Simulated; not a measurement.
# Pd(100) / 5.0 Å / 7 layers Au(100) / 5.0 Å / Pd(100) under bias

Does scattering inside the middle film matter for Pd(100) / 5.0 Å / 7 layers Au(100) / 5.0 Å / Pd(100)?

Main program and level: unnamed code; plane-wave DFT, PBE, PAW files; density and current solved under bias between two reservoirs (Landauer), atoms on ideal sites; PAW set soft_1.

### Step 1. The structure

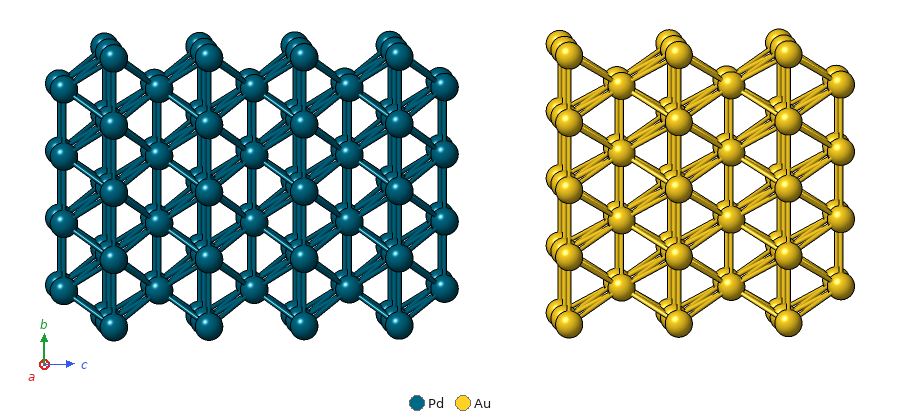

The starting structure, seen in part (palladium blue, gold yellow). Drawn is a stretch of 32 Å of the 70 Å that the atoms span along c, seen along the normal of the bc plane, with neighbouring cells across it.

The cell holds 33 atoms: 26 Pd and 7 Au. Cell: a = 2.751 Å, b = 2.751 Å, c = 84.127 Å, α = 90.0°, β = 90.0°, γ = 90.0°. It derives from Pd and Au. Regions: left lead, 13 atoms (13 Pd); right lead, 13 atoms (13 Pd); film, 7 atoms (7 Au). Vacuum lies along c.

### Step 2. With a voltage probe of 50 meV

The density is solved on a 7×7 mesh with one point along the slab's normal, since vacuum closes the cell; the transmission takes a finer 14×14 mesh, because tunnelling weighs small parts of the zone. The current is taken at 300 K, and the energy step of 0.036 eV resolves that Fermi function; the density is filled with the wider smearing of 0.1 eV, which the coarser mesh needs. The outer part of each lead acts as a reservoir. The middle film gets a voltage probe: a level width of 0.05 eV and a Fermi level of its own, at which no net current enters it.

input.yaml

```yaml
crystal:
  lattice:
    - [2.7505039575, 0.0, 0.0]
    - [0.0, 2.7505039575, 0.0]
    - [0.0, 0.0, 84.1265458608]
  atoms:
    - { symbol: Pd, position: [0.0, 0.0, 0.0832079806] }
    - { symbol: Pd, position: [0.5, 0.5, 0.1063267237] }
    - { symbol: Pd, position: [0.0, 0.0, 0.1294454668] }
    - { symbol: Pd, position: [0.5, 0.5, 0.1525642099] }
    - { symbol: Pd, position: [0.0, 0.0, 0.175682953] }
    - { symbol: Pd, position: [0.5, 0.5, 0.1988016961] }
    - { symbol: Pd, position: [0.0, 0.0, 0.2219204391] }
    - { symbol: Pd, position: [0.5, 0.5, 0.2450391822] }
    - { symbol: Pd, position: [0.0, 0.0, 0.2681579253] }
    - { symbol: Pd, position: [0.5, 0.5, 0.2912766684] }
    - { symbol: Pd, position: [0.0, 0.0, 0.3143954115] }
    - { symbol: Pd, position: [0.5, 0.5, 0.3375141545] }
    - { symbol: Pd, position: [0.0, 0.0, 0.3606328976] }
    - { symbol: Au, position: [0.5, 0.5, 0.4200671695] }
    - { symbol: Au, position: [0.0, 0.0, 0.4467114463] }
    - { symbol: Au, position: [0.5, 0.5, 0.4733557232] }
    - { symbol: Au, position: [0.0, 0.0, 0.5] }
    - { symbol: Au, position: [0.5, 0.5, 0.5266442768] }
    - { symbol: Au, position: [0.0, 0.0, 0.5532885537] }
    - { symbol: Au, position: [0.5, 0.5, 0.5799328305] }
    - { symbol: Pd, position: [0.0, 0.0, 0.6393671024] }
    - { symbol: Pd, position: [0.5, 0.5, 0.6624858455] }
    - { symbol: Pd, position: [0.0, 0.0, 0.6856045885] }
    - { symbol: Pd, position: [0.5, 0.5, 0.7087233316] }
    - { symbol: Pd, position: [0.0, 0.0, 0.7318420747] }
    - { symbol: Pd, position: [0.5, 0.5, 0.7549608178] }
    - { symbol: Pd, position: [0.0, 0.0, 0.7780795609] }
    - { symbol: Pd, position: [0.5, 0.5, 0.8011983039] }
    - { symbol: Pd, position: [0.0, 0.0, 0.824317047] }
    - { symbol: Pd, position: [0.5, 0.5, 0.8474357901] }
    - { symbol: Pd, position: [0.0, 0.0, 0.8705545332] }
    - { symbol: Pd, position: [0.5, 0.5, 0.8936732763] }
    - { symbol: Pd, position: [0.0, 0.0, 0.9167920194] }
kpoints:
  mp_grid: { grid: [7, 7, 1] }
hamiltonian:
  xc: pbe
  pseudopotentials: { kind: paw, paw: { folder: soft_1 } }
scf:
  occupations: { method: fermi_dirac, width: 0.1 }
  max_iter: 80
output:
  current_voltage:
    leads: [[5, 7], [25, 27]]
    bias: [0.5]
    kmesh: [14, 14]
    de: 0.036
    electrode_ends: [12, 20]
    voltage_probe: { sites: [13, 19], broadening: 0.05 }
  write_potential: true
  write_density: true
  volumetric_format: npy
```

On the command line:

```console
$ dft run input.yaml --threads 4 --pin off --max-ram 15360MiB --backend cpu --events-out ev --progress --plain --runs-dir out
```

Numbers of over 12 decimals in the logs are rounded to 6 here.

Log:

```text
Engine: dft, aarch64-unknown-linux-gnu
Pseudopotentials: kind: paw
Pseudopotential: Pd, paw, valence charge 18, recommended cutoff 420 eV (normal), soft_1/Pd.paw
Pseudopotential: Au, paw, valence charge 19, recommended cutoff 420 eV (normal), soft_1/Au.paw
Functional definition: PBE
  parameter kappa = 0.804
  parameter beta = 0.066725
  exchange = pbe_x(kappa = kappa, mu = beta*pi^2/3)
  correlation = pbe_c(beta = beta)
Crystal: 33 atoms, lattice volume = 636.440 Å³
Basis set: ecut = 420 eV, 12709 PW (Γ)
Bands: 361, of which v1, the nominal top of the filled ones, is band 301 counted from 1 (300 counted from 0)
Symmetry: 16 space group operations
Space group: P4/mmm (ITA 123), of the structure as read, at distance tolerance 8.6e-5 Å
k-points: 10 of 49
Non-local potential: Pd, projectors of the file, l = 0: 2, l = 1: 2, l = 2: 2, l = 3: 1
Non-local potential: Au, projectors of the file, l = 0: 3, l = 1: 2, l = 2: 2, l = 3: 1
PAW form: soft (Blöchl's): semilocal exchange-correlation on the pseudo side does not see the compensation charge
PAW one-centre angular grid: Pd, 590 points (default); XC on 64 Gauss nodes
PAW one-centre angular grid: Au, 590 points (default); XC on 64 Gauss nodes
Initial wavefunctions: pseudopotential atomic-orbital guess
Functional: x = pbe(κ = 0.804, μ = 0.219515), c = pbe(β = 0.066725)
SCF iter   1: F=—  HF=-273379.754557 eV  |F-HF|=—  |Δ(HF+E_count)|=         —  Δρ=1.36e-1  dr2=1.28e3  ethr=3.10e-3  ⟨swp⟩=5.3  Hψ=12464  notcnv=0  defer=193
preconditioner: auto → LDOS  [metal: Δε(μ)=0.014 eV  Ē_g=8.112 eV  σ=0.100 eV  W_gap=0.04  n_scr=228 (ndim 8)  ℏωp=27.0 eV  f_vac=0.195  D(μ)=55.59/eV (n_scr^D=706)  β→1.0]
SCF iter   2: F=—  HF=-273392.884188 eV  |F-HF|=—  |Δ(HF+E_count)|=    1.31e1  Δρ=1.59e-1  dr2=2.53e2  ethr=3.10e-3  ⟨swp⟩=3.3  Hψ=9069  notcnv=0  defer=308
SCF iter   3: F=—  HF=-273351.277076 eV  |F-HF|=—  |Δ(HF+E_count)|=    4.16e1  Δρ=1.82e-2  dr2=6.28e0  ethr=3.10e-3  ⟨swp⟩=2.2  Hψ=7366  notcnv=0  defer=378
SCF iter   4: F=—  HF=-273350.906274 eV  |F-HF|=—  |Δ(HF+E_count)|=   3.71e-1  Δρ=7.16e-3  dr2=6.65e-1  ethr=1.05e-3  ⟨swp⟩=2.4  Hψ=4857  notcnv=0  defer=362
SCF iter   5: F=—  HF=-273350.822509 eV  |F-HF|=—  |Δ(HF+E_count)|=   8.38e-2  Δρ=2.77e-3  dr2=1.96e-1  ethr=1.11e-4  ⟨swp⟩=2.0  Hψ=4794  notcnv=0  defer=362
SCF iter   6: F=—  HF=-273350.821648 eV  |F-HF|=—  |Δ(HF+E_count)|=   8.62e-4  Δρ=8.91e-4  dr2=5.95e-2  ethr=3.26e-5  ⟨swp⟩=1.8  Hψ=4210  notcnv=0  defer=362
SCF iter   7: F=—  HF=-273350.821273 eV  |F-HF|=—  |Δ(HF+E_count)|=   3.74e-4  Δρ=4.72e-4  dr2=1.62e-2  ethr=9.89e-6  ⟨swp⟩=1.6  Hψ=3568  notcnv=0  defer=362
SCF iter   8: F=—  HF=-273350.820945 eV  |F-HF|=—  |Δ(HF+E_count)|=   3.28e-4  Δρ=2.16e-4  dr2=1.49e-3  ethr=2.70e-6  ⟨swp⟩=1.6  Hψ=3628  notcnv=0  defer=362
SCF iter   9: F=—  HF=-273350.820959 eV  |F-HF|=—  |Δ(HF+E_count)|=   1.38e-5  Δρ=8.27e-5  dr2=2.03e-4  ethr=2.47e-7  ⟨swp⟩=2.0  Hψ=4364  notcnv=0  defer=362
SCF iter  10: F=—  HF=-273350.820940 eV  |F-HF|=—  |Δ(HF+E_count)|=   1.96e-5  Δρ=3.05e-5  dr2=2.04e-5  ethr=3.38e-8  ⟨swp⟩=1.6  Hψ=3950  notcnv=0  defer=362
SCF iter  11: F=—  HF=-273350.820902 eV  |F-HF|=—  |Δ(HF+E_count)|=   3.76e-5  Δρ=1.43e-5  dr2=3.08e-6  ethr=3.40e-9  ⟨swp⟩=2.0  Hψ=4731  notcnv=0  defer=362
SCF iter  12: F=—  HF=-273350.820902 eV  |F-HF|=—  |Δ(HF+E_count)|=   2.60e-8  Δρ=6.54e-6  dr2=1.29e-6  ethr=5.13e-10  ⟨swp⟩=2.0  Hψ=4505  notcnv=0  defer=362
SCF iter  13: F=—  HF=-273350.820902 eV  |F-HF|=—  |Δ(HF+E_count)|=   2.29e-8  Δρ=3.13e-6  dr2=1.59e-7  ethr=2.15e-10  ⟨swp⟩=1.4  Hψ=3409  notcnv=0  defer=362
SCF iter  14: F=-273350.820902 eV  HF=-273350.820902 eV  |F-HF|=4.46e-8  |Δ(HF+E_count)|=  3.49e-10  Δρ=1.43e-6  dr2=4.68e-8  ethr=1.66e-11  ⟨swp⟩=12.6  Hψ=14704  notcnv=0
SCF 1 converged in 14 iterations: F = -273350.820902 eV  dr2 = 4.68e-8
  greatest PAW one-centre occupation: 1.000 electrons in one spin orbital (limit 2), on the Au atom at site 16 (counted from 0), in its partial waves of l = 0
bias +0 V, iteration  1: dr2 4.32e-1 eV, mean Fermi level 14.5938 eV
bias +0 V, iteration  2: dr2 1.89e-2 eV, mean Fermi level 14.5875 eV
bias +0 V, iteration  3: dr2 7.56e-3 eV, mean Fermi level 14.5951 eV
bias +0 V, iteration  4: dr2 1.01e-3 eV, mean Fermi level 14.5918 eV
bias +0 V, iteration  5: dr2 1.83e-4 eV, mean Fermi level 14.5928 eV
bias +0 V, iteration  6: dr2 3.00e-5 eV, mean Fermi level 14.5929 eV
bias +0 V, iteration  7: dr2 4.35e-6 eV, mean Fermi level 14.5927 eV
bias +0 V, iteration  8: dr2 7.23e-7 eV, mean Fermi level 14.5927 eV
bias +0 V, iteration  9: dr2 1.58e-7 eV, mean Fermi level 14.5927 eV
bias +0 V, iteration 10: dr2 2.17e-8 eV, mean Fermi level 14.5927 eV
transmission: 238 of 2376 steps passed
transmission: 476 of 2376 steps passed
[...]
transmission: 2376 of 2376 steps passed
bias +0.5 V, iteration  1: dr2 3.97e3 eV, mean Fermi level 14.6626 eV
bias +0.5 V, iteration  2: dr2 1.15e3 eV, mean Fermi level 14.5906 eV
bias +0.5 V, iteration  3: dr2 2.97e0 eV, mean Fermi level 14.5992 eV
bias +0.5 V, iteration  4: dr2 4.40e0 eV, mean Fermi level 14.5946 eV
bias +0.5 V, iteration  5: dr2 4.52e-1 eV, mean Fermi level 14.5931 eV
bias +0.5 V, iteration  6: dr2 1.95e-2 eV, mean Fermi level 14.5928 eV
bias +0.5 V, iteration  7: dr2 2.30e-2 eV, mean Fermi level 14.5929 eV
bias +0.5 V, iteration  8: dr2 1.26e-3 eV, mean Fermi level 14.5930 eV
bias +0.5 V, iteration  9: dr2 1.76e-3 eV, mean Fermi level 14.5931 eV
bias +0.5 V, iteration 10: dr2 2.47e-5 eV, mean Fermi level 14.5931 eV
bias +0.5 V, iteration 11: dr2 3.25e-5 eV, mean Fermi level 14.5931 eV
bias +0.5 V, iteration 12: dr2 2.36e-5 eV, mean Fermi level 14.5931 eV
bias +0.5 V, iteration 13: dr2 9.14e-6 eV, mean Fermi level 14.5931 eV
bias +0.5 V, iteration 14: dr2 6.98e-7 eV, mean Fermi level 14.5931 eV
bias +0.5 V, iteration 15: dr2 7.04e-8 eV, mean Fermi level 14.5931 eV
transmission: 252 of 2520 steps passed
transmission: 504 of 2520 steps passed
[...]
transmission: 2520 of 2520 steps passed
bias +0.5 V, iteration  1: dr2 2.23e0 eV, mean Fermi level 14.5882 eV
bias +0.5 V, iteration  2: dr2 9.94e-1 eV, mean Fermi level 14.5778 eV
bias +0.5 V, iteration  3: dr2 6.36e-2 eV, mean Fermi level 14.5730 eV
bias +0.5 V, iteration  4: dr2 6.77e-3 eV, mean Fermi level 14.5707 eV
bias +0.5 V, iteration  5: dr2 6.59e-4 eV, mean Fermi level 14.5708 eV
bias +0.5 V, iteration  6: dr2 9.09e-6 eV, mean Fermi level 14.5712 eV
bias +0.5 V, iteration  7: dr2 3.46e-5 eV, mean Fermi level 14.5712 eV
bias +0.5 V, iteration  8: dr2 3.35e-7 eV, mean Fermi level 14.5712 eV
bias +0.5 V, iteration  9: dr2 3.36e-7 eV, mean Fermi level 14.5712 eV
bias +0.5 V, iteration 10: dr2 5.07e-8 eV, mean Fermi level 14.5712 eV
transmission: 252 of 2520 steps passed
transmission: 504 of 2520 steps passed
[...]
transmission: 2520 of 2520 steps passed
bias +0.5 V, iteration  1: dr2 8.80e-1 eV, mean Fermi level 14.5742 eV
bias +0.5 V, iteration  2: dr2 3.85e-1 eV, mean Fermi level 14.5778 eV
bias +0.5 V, iteration  3: dr2 9.30e-3 eV, mean Fermi level 14.5812 eV
bias +0.5 V, iteration  4: dr2 1.69e-3 eV, mean Fermi level 14.5814 eV
bias +0.5 V, iteration  5: dr2 1.68e-4 eV, mean Fermi level 14.5818 eV
bias +0.5 V, iteration  6: dr2 3.42e-6 eV, mean Fermi level 14.5817 eV
bias +0.5 V, iteration  7: dr2 1.08e-6 eV, mean Fermi level 14.5818 eV
bias +0.5 V, iteration  8: dr2 5.70e-7 eV, mean Fermi level 14.5817 eV
bias +0.5 V, iteration  9: dr2 6.51e-8 eV, mean Fermi level 14.5818 eV
transmission: 252 of 2520 steps passed
transmission: 504 of 2520 steps passed
[...]
transmission: 2520 of 2520 steps passed
WARN: The output density's exchange-correlation potential varies sharply where the density is thin. Do not read a vacuum level from v_tot or v_xc, or from such a field of the output density. On a cell that repeats whose density bears no net charge and no dipole along the vacuum's axis use v_es (v_loc + v_h of the components); under efield.dipole_correction with no amplitude use v_es + v_field, which holds any externa [...]
SCF converged after 14 iterations
Free energy (F): -273350.820902 eV
Harris-Foulkes:  -273350.820902 eV  (|F-HF|=4.46e-8)
Internal energy: -273349.081473 eV  (E = F + TS)
E sigma→0 (E₀):  -273349.951187 eV
Entropy (-TS):   -1.739429 eV (-52.710 meV/atom)
Fermi energy:    14.589356 eV
--- Per-component energies (eV) ---
  E_band       = -8177.942899
  E_kinetic    = 15720.396230
  E_local      = -874210.489197  (includes V_loc(G=0)·N_el)
  E_nonlocal   = 10327.146684
  E_hartree    = 430120.283557
  E_xc         = -5108.283201
  E_vxc        = -6384.248357  (∫ρ·V_xc dr)
  E_paw        = -167207.067400  (= ΣΔE_a)
  E_vpaw       = -13871.303934  (= ΣTr[D̂ρ^β])
  E_aug_tail   = 0.017445  (compensation charges beyond the density's cutoff)
  E_ewald      = 317008.914409
  E_smearing   = -1.739429  (= −TS)
  E_closure    = -0.000000  (closes the sum)
  Σ components = -273350.820902   (vs F -273350.820902, Δ=0.00e0)
--- Band table (eV; the first three rows and the last of 10) ---
  k-point 0: bands = [... 297 lower, 14.2235, 14.2235, 14.2469, 14.2469, 14.3643, 14.3643, 14.3665, 14.4531, ... 56 higher]
  k-point 1: bands = [... 297 lower, 14.0227, 14.0284, 14.0284, 14.0583, 14.1869, 14.1869, 14.2628, 14.2628, ... 56 higher]
  k-point 2: bands = [... 297 lower, 14.1382, 14.1789, 14.1789, 14.3235, 14.3235, 14.3754, 14.3754, 14.4544, ... 56 higher]
  k-point 9: bands = [... 297 lower, 15.5996, 16.4911, 17.0307, 17.0308, 17.5130, 17.5856, 17.5869, 18.0523, ... 56 higher]
--- Current–voltage curve ---
  leads      : [5, 7] from 7.00 to 30.34 and [25, 27] from 53.79 to 77.13 Å, reservoirs outside 21.85 and 62.27
  electrodes : end at 30.34 and 53.79 Å
  density    : 404 bands, filled at a thermal energy of 1.000e-1 eV; current at 300 K
  bias (V)   current (A)   every other point   every other energy   edges, levels   drop (V)   electrons moved   misfit (meV)   iterations
        +0      0.0000e0            0.0000e0             0.0000e0        0.0000e0     +0.000            0.00e0           44.2   10
      +0.5     9.4602e-7           1.0700e-6            9.4804e-7       1.3390e-8     +0.497           4.32e-3           45.1   34
  At 0 V the conductance is 1.8703e-6 S, 2.4722e13 S/m².
```

Elapsed: 35 min, on 4 threads of Arm Neoverse V1, shared host; peak memory 6.9 GiB; 1.9 h of CPU time.

This step gave:

```
free energy                               : -273350.8209 eV
energy at zero smearing                   : -273349.9512 eV
Fermi energy                              : 14.59 eV
conductance at 0 V                        : 2.47e13 S/m²
conductance at 0 V per cell               : 0.02414 G₀
current at 0.5 V                          : 9.46e-7 A
voltage drop at 0.5 V                     : 0.4968 V
cell area                                 : 7.565 Å²
I/V at the lowest positive bias, per cell : 0.02442 G₀
```

Cell area 7.565 Å². Current through one cell, I against bias:

| bias (V) | current through one cell, I (μA) |
| --- | --- |
| 0.000 | 0 |
| 0.500 | 0.946 |

Curves for up to five of the biases; the window between the two Fermi levels is ±V/2. Table of transmission per spin, zone mean by energy, zero at the mean Fermi level; read off at these points:

| energy (eV) | 0 V | 0.5 V |
| --- | --- | --- |
| -0.540 | - | 0.00969 |
| -0.432 | - | 0.00748 |
| -0.288 | 0.00643 | 0.00789 |
| -0.216 | 0.00841 | 0.00669 |
| -0.180 | 0.00634 | 0.00665 |
| -0.072 | 0.00771 | 0.00658 |
| 0.000 | 0.00974 | 0.00779 |
| 0.072 | 0.0145 | 0.0119 |
| 0.180 | 0.0180 | 0.0174 |
| 0.216 | 0.0184 | 0.0183 |
| 0.288 | 0.0155 | 0.0143 |
| 0.432 | - | 0.0167 |
| 0.540 | - | 0.0168 |

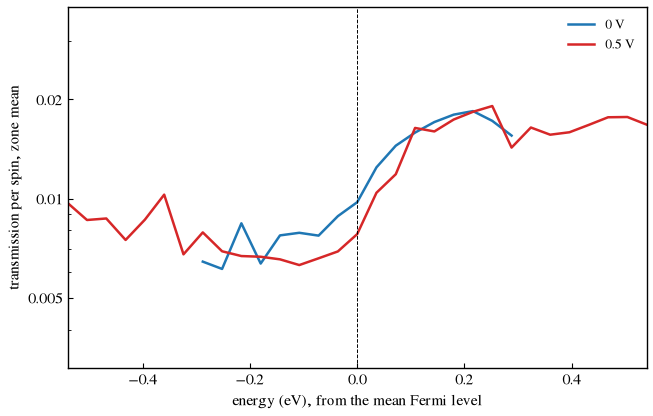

Transmission per spin, zone mean, plotted against energy.

The open channels of the leads at 0 V, zone mean by energy, zero at the Fermi level:

| energy (eV) | channels left | channels right |
| --- | --- | --- |
| -0.288 | 2.24 | 2.24 |
| -0.252 | 2.27 | 2.27 |
| -0.216 | 2.51 | 2.51 |
| -0.180 | 2.41 | 2.41 |
| -0.144 | 2.37 | 2.37 |
| -0.108 | 2.24 | 2.24 |
| -0.072 | 2.09 | 2.09 |
| -0.036 | 1.80 | 1.80 |
| 0.000 | 1.47 | 1.47 |
| 0.036 | 1.19 | 1.19 |
| 0.072 | 1.07 | 1.07 |
| 0.108 | 1.03 | 1.03 |
| 0.144 | 1.05 | 1.05 |
| 0.180 | 1.05 | 1.05 |
| 0.216 | 0.781 | 0.781 |
| 0.252 | 0.791 | 0.791 |
| 0.288 | 0.658 | 0.658 |

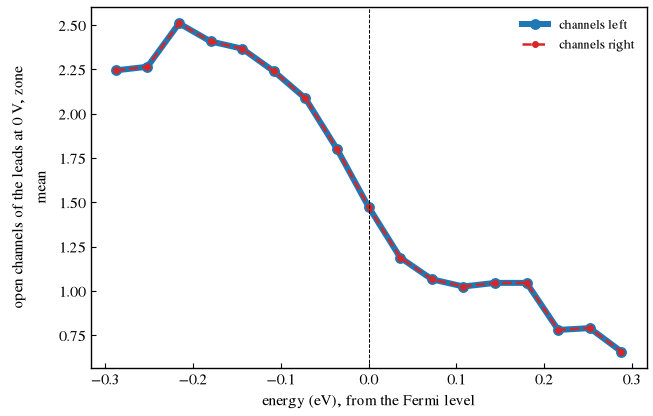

Open channels of the leads at 0 V, zone mean against energy.

Table of Hartree potential energy less that at 0 V, planar mean, 0.5 V by z:

| z (Å) | Hartree potential energy less that at 0 V, planar mean, 0.5 V (eV) |
| --- | --- |
| 0 | -0.0105 |
| 5 | 0.214 |
| 10 | 0.239 |
| 15 | 0.238 |
| 20 | 0.237 |
| 25 | 0.238 |
| 30 | 0.237 |
| 35 | 0.0397 |
| 40 | 0.0414 |
| 45 | 0.0402 |
| 50 | 0.0181 |
| 55 | -0.257 |
| 60 | -0.260 |
| 65 | -0.260 |
| 70 | -0.260 |
| 75 | -0.261 |
| 80 | -0.200 |

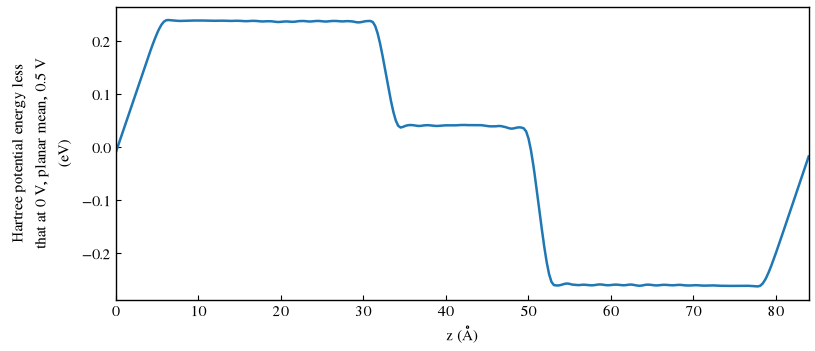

Hartree potential energy less that at 0 V, planar mean, 0.5 V, plotted against z.

The biased cycles converged, and the potential of a lead differs from one period to the next by at most 45 meV, within some hundredths of an eV as wanted.

By hand: at 0.5 V the transmission averages 0.0106 per spin between −V/2 and V/2, so I ≈ G0 T V = 7.748×10⁻⁵ S × 0.0106 × 0.5 V = 4.1e-7 A, against 9.5e-7 A from the program's sum. The listed transmission is the coherent part alone; the rest of the current passes by way of the voltage probe.

(Part 1 of 2 ends here.)

[Logs are printed without paths, hosts, clocks, repeated set-up lines and the standing remarks that a program may print on its own settings, such as how far it seeks lower states.]

[Hosts, paths, dates, database ids (printed as entryN), source tags and the programs' standing remarks are cut or masked in the printed files.]
